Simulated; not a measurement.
# Zn/BN/Cu: the effect of an inserted layer, part 3 of 6

The clean Zn/BN/Cu junction against two with a changed interface. The lower electrode is Zn hcp(0001), the upper one Cu fcc(111); the barrier is BN zinc blende(111) (whole bilayers). In the first transport cell, after relaxation, the nearest pair of electrode and barrier is Zn–N at 2.06 Å, along the normal, at the lower face and Cu–B at 2.48 Å, at a slant, at the upper one. Added layers are forced onto the same net, whatever their own spacing. All share a net of side 2.613 Å, which strains the lower electrode by -1.8 %, the upper one by +1.8 % and the barrier by +1.8 %, against typed lattice constants near PBE's. The first steps treat the bulk electrodes alone.

PBE DFT, plane waves, PAW files (the session's first sound run).

So far. Step 4 (Relaxing the interfaces, 16 atoms): The largest force component on a free atom ends at 0.030 eV/Å. The work functions of the outer faces are 4.01 and 4.72 eV.

## Step 5: T(E) of the junction, inserted clean, atomic planes in the barrier 8

This step: PBE DFT, plane waves, PAW files; ballistic transmission by layer matching between semi-infinite leads.

System of this step: Zn/BN/Cu. The cell holds 27 atoms: 11 Zn, 4 N, 4 B and 8 Cu. Cell: a = 2.613 Å, b = 2.613 Å, c = 64.812 Å, α = 90.0°, β = 90.0°, γ = 120.0°. Regions: left electrode, 11 atoms (11 Zn); barrier, 8 atoms (4 N and 4 B); right electrode, 8 atoms (8 Cu). Vacuum lies along c.

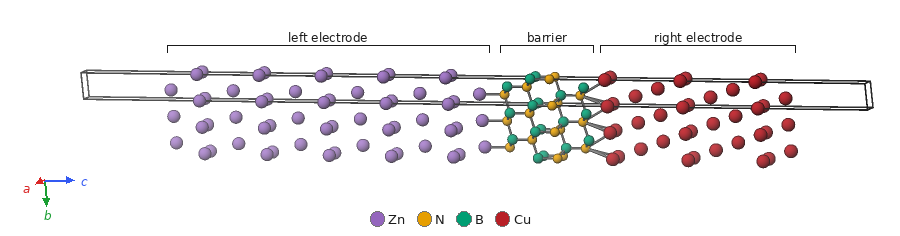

The cell of this step (zinc purple, nitrogen orange, boron teal, copper red). Bonds to atoms that aren't drawn are left out. 1×3×1 cells are drawn. Some periodic images of atoms are drawn too.

The relaxed core is set between ideal electrode layers (this cell holds 8 atomic planes between the electrodes; where that differs from the relaxed slab, whole periods were copied in or cut out without a new relaxation), which the solver continues as semi-infinite leads. A wide energy window on a coarse mesh (18×18) shows where the Fermi level lies against the barrier's bands; the projected density of states shows how far the metals' states reach in.

File input.yaml:

```yaml
crystal:
  lattice:
    - [2.613, 0.0, 0.0]
    - [-1.3065, 2.2629243801, 0.0]
    - [0.0, 0.0, 64.8117233463]
  atoms:
    - { symbol: Zn, position: [0.33333333, 0.66666667, 0.1080051515] }
    - { symbol: Zn, position: [0.0, 0.0, 0.1476792692] }
    - { symbol: Zn, position: [0.33333333, 0.66666667, 0.187353387] }
    - { symbol: Zn, position: [0.0, 0.0, 0.2270275047] }
    - { symbol: Zn, position: [0.33333333, 0.66666667, 0.2667016224] }
    - { symbol: Zn, position: [0.0, 0.0, 0.3063757401] }
    - { symbol: Zn, position: [0.33333333, 0.66666667, 0.3460498579] }
    - { symbol: Zn, position: [0.0, 0.0, 0.3857239756] }
    - { symbol: Zn, position: [0.33333333, 0.66666667, 0.4253980933] }
    - { symbol: Zn, position: [0.0, 0.0, 0.465072211] }
    - { symbol: Zn, position: [0.33333333, 0.66666667, 0.5015805612] }
    - { symbol: "N", position: [0.33333333, 0.66666667, 0.5333144361] }
    - { symbol: B, position: [0.66666667, 0.33333333, 0.5402221163] }
    - { symbol: "N", position: [0.66666667, 0.33333333, 0.5653043267] }
    - { symbol: B, position: [0.0, 0.0, 0.5728283463] }
    - { symbol: "N", position: [0.0, 0.0, 0.5975873101] }
    - { symbol: B, position: [0.33333333, 0.66666667, 0.6051546465] }
    - { symbol: "N", position: [0.33333333, 0.66666667, 0.6299960649] }
    - { symbol: B, position: [0.66666667, 0.33333333, 0.6377088868] }
    - { symbol: Cu, position: [0.0, 0.0, 0.6681526121] }
    - { symbol: Cu, position: [0.33333333, 0.66666667, 0.7005490357] }
    - { symbol: Cu, position: [0.66666667, 0.33333333, 0.7324566712] }
    - { symbol: Cu, position: [0.0, 0.0, 0.7643643066] }
    - { symbol: Cu, position: [0.33333333, 0.66666667, 0.7962719421] }
    - { symbol: Cu, position: [0.66666667, 0.33333333, 0.8281795776] }
    - { symbol: Cu, position: [0.0, 0.0, 0.860087213] }
    - { symbol: Cu, position: [0.33333333, 0.66666667, 0.8919948485] }
kpoints:
  mp_grid: { grid: [12, 12, 1] }
scf:
  occupations: { method: fermi_dirac, width: 0.1 }
  max_iter: 150
hamiltonian:
  xc: pbe
output:
  transmission:
    kmesh: [18, 18]
    e_range: [-4, 2]
    de: 0.1
    leads: [[4, 6], [23, 24]]
  dos: { projected: true, e_range: [-6, 5], de: 0.05 }
  write_potential: true
  write_density: true
  volumetric_format: npy
```

The run is started by

```
$ dft run input.yaml --threads 4 --pin off --max-ram 12288MiB --backend cpu --events-out ev --progress --plain --runs-dir out
```

Numbers of over 12 decimals in the logs are rounded to 6 here.

The log of the run:

```text
[...]
Crystal: 27 atoms, lattice volume = 383.233 Å³
Basis set: ecut = 420 eV, 7675 PW (Γ)
Bands: 190, of which v1, the nominal top of the filled ones, is band 158 counted from 1 (157 counted from 0)
Symmetry: 6 space group operations
[...]
k-points: 19 of 144 (time reversal used)
[...]
SCF iter   1: F=—  HF=-91677.153417 eV  |F-HF|=—  |Δ(HF+E_count)|=         —  Δρ=7.03e-3  dr2=1.39e1  ethr=1.77e-3  ⟨swp⟩=7.8  Hψ=16049  notcnv=0  defer=138
[...]
SCF iter  12: F=-91676.947018 eV  HF=-91676.947018 eV  |F-HF|=3.39e-8  |Δ(HF+E_count)|=   3.64e-8  Δρ=3.03e-6  dr2=3.44e-8  ethr=3.16e-11  ⟨swp⟩=16.7  Hψ=20840  notcnv=0
SCF 1 converged in 12 iterations: F = -91676.947018 eV  dr2 = 3.44e-8
[...]
transmission: 210 of 2072 steps passed
transmission: 418 of 2072 steps passed
[...]
transmission: 2072 of 2072 steps passed
WARN: The output density's exchange-correlation potential varies sharply where the density is thin. Do not read a vacuum level from v_tot or v_xc, or from such a field of the output density. On a cell that repeats whose density bears no net charge and no dipole along the vacuum's axis use v_es (v_loc + v_h of the components); under efield.dipole_correction with no amplitude use v_es + v_field, which holds any externa [...]
SCF converged after 12 iterations
Free energy (F): -91676.947018 eV
[...]
Internal energy: -91676.765117 eV  (E = F + TS)
E sigma→0 (E₀):  -91676.856067 eV
Entropy (-TS):   -0.181901 eV (-6.737 meV/atom)
Fermi energy:    9.611241 eV
[...]
--- Band table (eV; the first three rows and the last of 19) ---
  k-point 0: bands = [... 154 lower, 7.8498, 7.9401, 8.0084, 8.0084, 8.1061, 8.1061, 8.3448, 8.5278, ... 28 higher]
  k-point 1: bands = [... 154 lower, 7.8560, 7.8632, 8.0032, 8.0139, 8.1114, 8.1296, 8.3598, 8.4926, ... 28 higher]
  k-point 2: bands = [... 154 lower, 7.8690, 7.9203, 8.0149, 8.0268, 8.1251, 8.1781, 8.5354, 9.0693, ... 28 higher]
  k-point 18: bands = [... 154 lower, 10.6171, 10.7286, 10.8136, 11.0676, 11.1654, 11.2170, 11.7030, 12.2196, ... 28 higher]
--- Transmission ---
  basis      : 55 plane waves across, 56 finite elements along
  points     : 37, standing for a mesh of 18 x 18
  energies   : 61 from -4.000000 to 2.000000 eV about the Fermi level, 0.100000 eV apart; the leads are filled to 0.000000 eV, and channels, transmission and decay are at 0.000000 eV
  crystal 0  : Zn2, at the sites [4, 6], period 5.1427 Å, over 25.71 Å; its Hamiltonian steps by up to 115.3 meV: too much for a lead, lay more layers or, if its atoms are ordered, name the step of that order
    offset         : up to 0.0000 Å between an atom of the period and one for which it stands
    channels       : 5.401235e-1 a spin
    conductance    : none, the energies end too early or step too widely for 300 K: set another output.transmission.e_range or a lower de, or, where they end at an eighth of basis.ecutwfc, a higher one
    slowest decay  : 0.0546 /Å at (0.3333, 0.0000)
  crystal 1  : Cu1, at the sites [23, 24], period 2.0680 Å, over 14.48 Å; its Hamiltonian steps by up to 28.4 meV: too much for a lead, lay more layers or, if its atoms are ordered, name the step of that order
[...]
channels       : 8.240741e-1 a spin
[...]
slowest decay  : 0.0957 /Å at (0.0556, 0.0000)
  junction   : crystal 0 to crystal 1, 19.27 to 49.88 Å
    transmission   : 1.753981e-2 a spin
[...]
```

The job ended after 2.2 min (4 threads of Arm Neoverse V2, shared host; peak memory 2.6 GiB).

In the SCF lines HF is the Harris–Foulkes energy and dr2 the Hartree energy of the density residual, in eV; the loop may stop once dr2 is under the threshold and the program's other checks hold. Hψ counts applications of the Hamiltonian.

Numbers from this step:

```
free energy                                         : -91676.9470 eV
Fermi energy                                        : 9.611 eV
level to which the leads are filled                 : 0 eV from the Fermi level
transmission at the Fermi level (a spin, zone mean) : 0.01754
channels of the lower lead                          : 0.5401
channels of the upper lead                          : 0.8241
potential step in the lower lead                    : 115.3 meV
potential step in the upper lead                    : 28.4 meV
```

One spin. The transmission, zone mean by energy, zero at the Fermi level:

```tsv
energy (eV)	transmission, zone mean
-4.0000	0.211
-3.8000	0.106
-3.5000	0.166
-3.3000	0.200
-3.2000	0.341
-3.0000	0.281
-2.8000	0.251
-2.5000	0.162
-2.3000	0.203
-2.0000	0.128
-1.8000	0.117
-1.5000	0.130
-1.3000	0.117
-1.0000	0.0583
-0.8000	0.0439
-0.5000	0.0318
-0.3000	0.0280
0.0000	0.0175
0.2000	0.0174
0.5000	0.00705
0.7000	0.00355
1.0000	0.00206
1.2000	0.00102
1.5000	9.3e-4
1.7000	0.00121
2.0000	0.00643
```

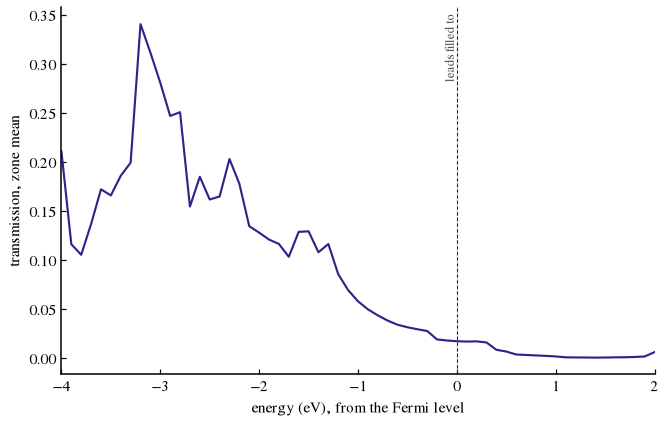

Transmission, zone mean, plotted against energy.

One spin. Open channels, zone mean against energy, zero at the Fermi level:

```tsv
energy (eV)	lower lead	upper lead
-4.000	0.670	1.10
-3.500	0.744	1.12
-3.000	0.707	1.65
-2.500	0.735	1.53
-2.000	0.772	1.63
-1.500	0.799	1.35
-1.000	0.725	0.660
-0.500	0.707	0.75
0.000	0.540	0.824
0.500	0.781	0.898
1.000	0.855	0.880
1.500	1.05	0.824
2.000	1.12	0.815
```

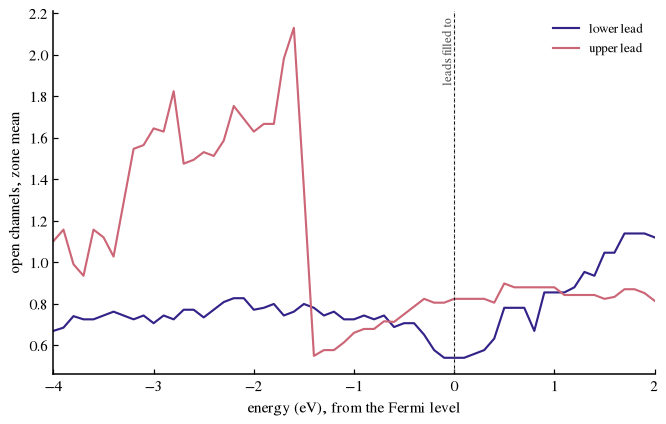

Open channels, zone mean, plotted against energy.

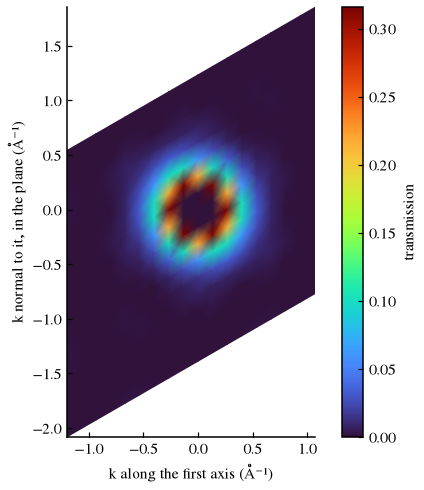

Transmission over k1 and k2. At 0.0000 eV from the Fermi level.

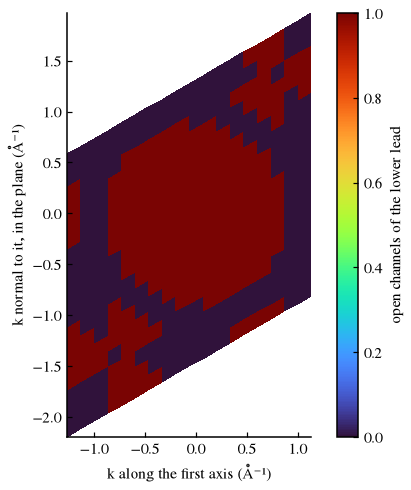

Open channels of the lower lead over k1 and k2. At 0.0000 eV from the Fermi level.

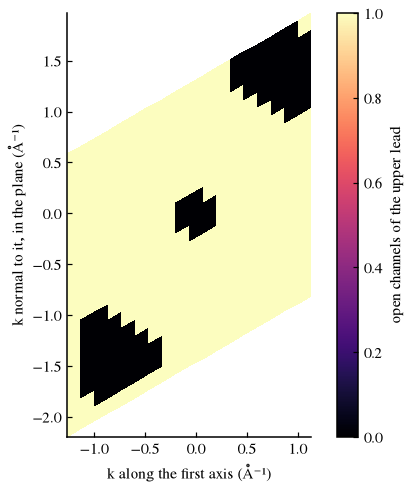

Open channels of the upper lead over k1 and k2. At 0.0000 eV from the Fermi level.

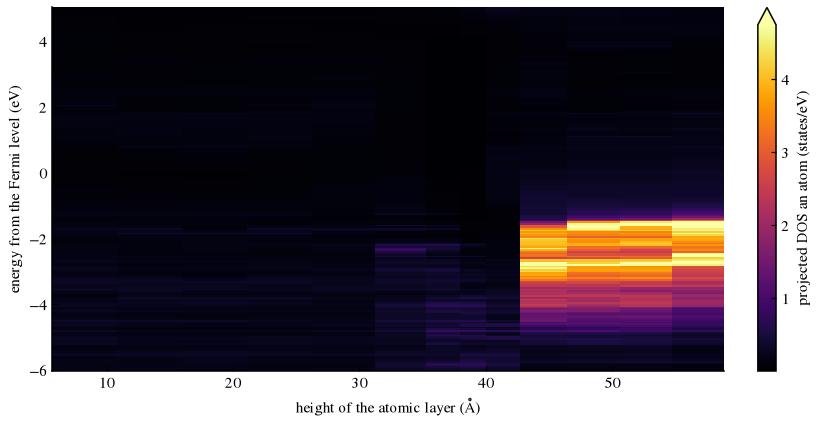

Projected DOS an atom over height of the atomic layer and energy from the Fermi level. Layers: Zn Zn Zn Zn Zn Zn Zn Zn Zn Zn Zn BN N B N B N B Cu Cu Cu Cu Cu Cu Cu Cu; projections on atoms miss part of the total, and the computed bands can run out at the top of the range; a column is the mean of 2 neighbouring layers, the last of those left over.

At the Fermi level the transmission is 0.018, as a zone mean for one spin on this coarse mesh. At the Fermi level the layers of this cell's barrier hold from 0.0074 to 0.34 states an eV and atom. In the worse lead the potential repeats within 115 meV, which the program flags as too much for a lead, so G carries that doubt.

## Step 6: Conductance, inserted clean, atomic planes in the barrier 8

The conductance needs T(E) within ten thermal energies of the Fermi level, on steps under 1.5 kT, and a finer mesh (36×36), since the current can rest on few wavevectors.

input.yaml: that of step 5 with these lines changed.

```diff
@@ -42,9 +42,5 @@
   transmission:
-    kmesh: [18, 18]
-    e_range: [-4, 2]
-    de: 0.1
+    kmesh: [36, 36]
+    e_range: [-0.26, 0.27]
+    de: 0.0375
     leads: [[4, 6], [23, 24]]
-  dos: { projected: true, e_range: [-6, 5], de: 0.05 }
-  write_potential: true
-  write_density: true
-  volumetric_format: npy
```

The log of the run:

```text
[...]
Crystal: 27 atoms, lattice volume = 383.233 Å³
Basis set: ecut = 420 eV, 7675 PW (Γ)
Bands: 190, of which v1, the nominal top of the filled ones, is band 158 counted from 1 (157 counted from 0)
Symmetry: 6 space group operations
[...]
k-points: 19 of 144 (time reversal used)
[...]
SCF iter   1: F=—  HF=-91677.153417 eV  |F-HF|=—  |Δ(HF+E_count)|=         —  Δρ=7.03e-3  dr2=1.39e1  ethr=1.77e-3  ⟨swp⟩=7.8  Hψ=16049  notcnv=0  defer=138
[...]
SCF iter  12: F=-91676.947018 eV  HF=-91676.947018 eV  |F-HF|=3.39e-8  |Δ(HF+E_count)|=   3.64e-8  Δρ=3.03e-6  dr2=3.44e-8  ethr=3.16e-11  ⟨swp⟩=16.7  Hψ=20840  notcnv=0
SCF 1 converged in 12 iterations: F = -91676.947018 eV  dr2 = 3.44e-8
[...]
transmission: 610 of 6096 steps passed
transmission: 1222 of 6096 steps passed
[...]
transmission: 6096 of 6096 steps passed
SCF converged after 12 iterations
Free energy (F): -91676.947018 eV
[...]
Internal energy: -91676.765117 eV  (E = F + TS)
E sigma→0 (E₀):  -91676.856067 eV
Entropy (-TS):   -0.181901 eV (-6.737 meV/atom)
Fermi energy:    9.611241 eV
[...]
--- Band table (eV; the first three rows and the last of 19) ---
  k-point 0: bands = [... 154 lower, 7.8498, 7.9401, 8.0084, 8.0084, 8.1061, 8.1061, 8.3448, 8.5278, ... 28 higher]
  k-point 1: bands = [... 154 lower, 7.8560, 7.8632, 8.0032, 8.0139, 8.1114, 8.1296, 8.3598, 8.4926, ... 28 higher]
  k-point 2: bands = [... 154 lower, 7.8690, 7.9203, 8.0149, 8.0268, 8.1251, 8.1781, 8.5354, 9.0693, ... 28 higher]
  k-point 18: bands = [... 154 lower, 10.6171, 10.7286, 10.8136, 11.0676, 11.1654, 11.2170, 11.7030, 12.2196, ... 28 higher]
--- Transmission ---
  basis      : 55 plane waves across, 48 finite elements along
  points     : 127, standing for a mesh of 36 x 36
  filling    : by the input's occupations and mesh, since the crystals that have channels conduct as metals do. If one of these is a semiconductor, that mesh has misplaced its level
[...]
filled         : 144.3 meV over the level at which it is neutral
    channels       : 6.026235e-1 a spin
    conductance    : 7.9539e14 S/m² at 300 K; may be off by some 0.0 % by where its bands' edges are placed, 7.6 % from the k-mesh, 1.1 % from the distance to neutral
    slowest decay  : 0.0357 /Å at (0.2778, 0.0833)
[...]
filled         : 43.0 meV under the level at which it is neutral
    channels       : 8.125000e-1 a spin
[...]
slowest decay  : 0.0163 /Å at (0.3333, 0.1944)
  junction   : crystal 0 to crystal 1, 19.27 to 49.88 Å
    transmission   : 1.716821e-2 a spin
    conductance    : 2.5938e13 S/m² at 300 K (2.3042e13 on every other point, 2.5993e13 on every other energy)
    error estimate : 0.2 % from the energy spacing and 0.0 % from band edges of the leads and from resonances (wavevectors taken as independent; lower de), 19.7 % from the k-mesh, 53.3 % from the steps of its leads' Hamiltonians or their offsets (lay more layers), 13.7 % from the distance to neutral
    resistance     : 3.7461e-2 Ω µm² beyond half of each lead's own
```

The job ended after 1.9 min (4 threads; peak memory 2.2 GiB; 7.3 min of CPU time).

Numbers from this step:

| Property | Result |
| --- | --- |
| transmission at the Fermi level (a spin, zone mean) | 0.01717 |
| channels of the lower lead | 0.6026 |
| channels of the upper lead | 0.8125 |
| ballistic conductance of the lower lead | 7.95e14 S/m² |
| ballistic conductance of the upper lead | 1.08e15 S/m² |
| junction conductance | 2.59e13 S/m² |
| error estimates by source, in the log's order | 0.2, 0, 19.7, 53.3, 13.7 % |
| resistance-area product beyond the leads | 0.03746 Ω um² |

One spin. The transmission, zone mean by energy, zero at the Fermi level:

```tsv
energy (eV)	transmission, zone mean
-0.260	0.0249
-0.223	0.0228
-0.185	0.0225
-0.147	0.0224
-0.110	0.0224
-0.072	0.0225
-0.035	0.0231
0.003	0.0172
0.040	0.0172
0.077	0.0174
0.115	0.0183
0.152	0.0141
0.190	0.0140
0.228	0.0140
0.265	0.0140
```

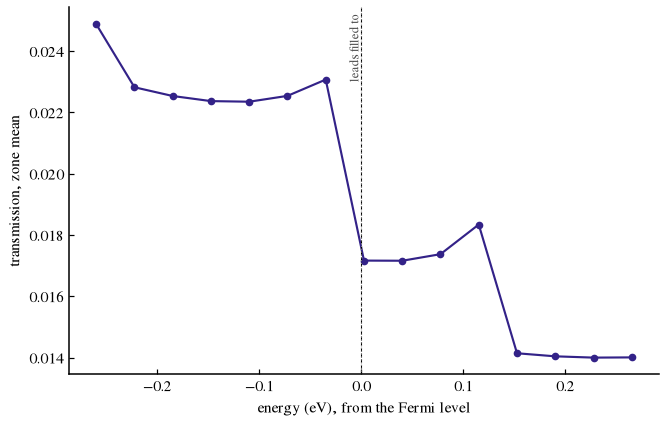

Transmission, zone mean, plotted against energy.

One spin. Open channels, zone mean against energy, zero at the Fermi level:

```tsv
energy (eV)	lower lead	upper lead
-0.260	0.635	0.794
-0.223	0.621	0.789
-0.185	0.621	0.799
-0.147	0.612	0.799
-0.110	0.612	0.799
-0.072	0.612	0.808
-0.035	0.621	0.808
0.003	0.603	0.812
0.040	0.603	0.840
0.077	0.579	0.840
0.115	0.593	0.840
0.152	0.584	0.836
0.190	0.566	0.836
0.228	0.533	0.836
0.265	0.533	0.836
```

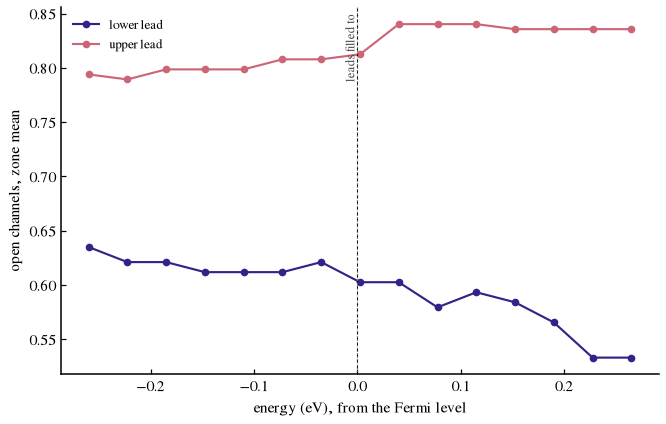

Open channels, zone mean against energy.

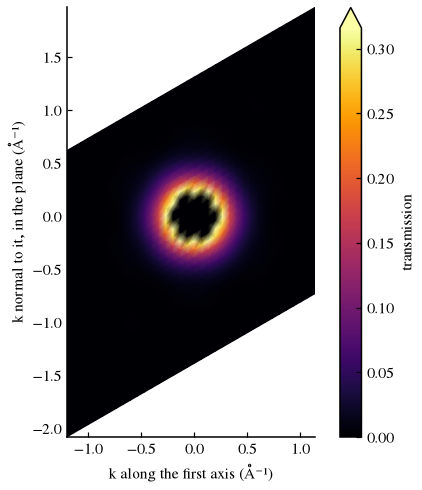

Transmission over k1 and k2. At 0.0025 eV from the Fermi level.

G = 2.6e13 S/m² (1/G = 0.0386 Ω µm²). The largest error estimate is 53 %, from the leads' potential steps. In the worse lead the potential repeats within 115 meV, which the program flags as too much for a lead, so G carries that doubt. By hand, Landauer's formula with T at one energy: G = (e²/h) ΣT / A = 3.874e-5 S × 0.0343 / 5.913 Å² = 2.2e13 S/m², with T summed over both spins. The printed value averages T over the Fermi window and is 1.2 times this.

(Continued in part 4 of 6.)

[Logs are printed without paths, hosts, clocks, repeated set-up lines and the standing remarks that a program may print on its own settings, such as how far it seeks lower states.]

[Hosts, paths, dates, database ids (printed as entryN), source tags and the programs' standing remarks are cut or masked in the printed files.]
